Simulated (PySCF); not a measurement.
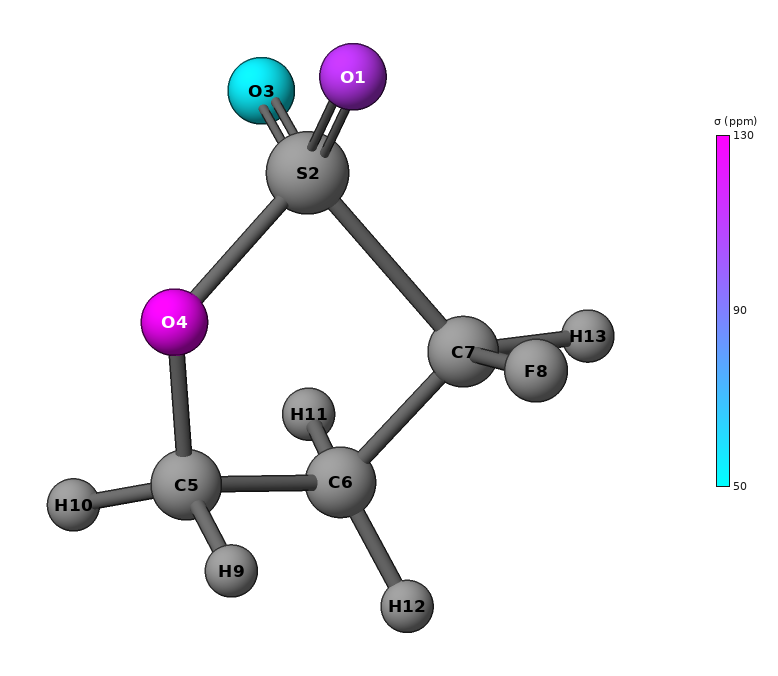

Atoms are coloured by their isotropic NMR shieldings (O only, the others grey). Geometry: a frame of a GFN2-xTB molecular-dynamics simulation, not a minimum. Properties computed with GIAO PBE0/pcSseg-1 NMR shielding, non-relativistic, gas phase (PySCF 2.14.0).

List the isotropic NMR shieldings of the O atoms.

```
atom  σ (ppm)
  O1    112.1
  O3     54.4
  O4    127.7
```

Timing: the PBE0/pcSseg-1 NMR shielding run behind this (13 atoms in its input) took 52 s (wall time) on one thread (processor not recorded).
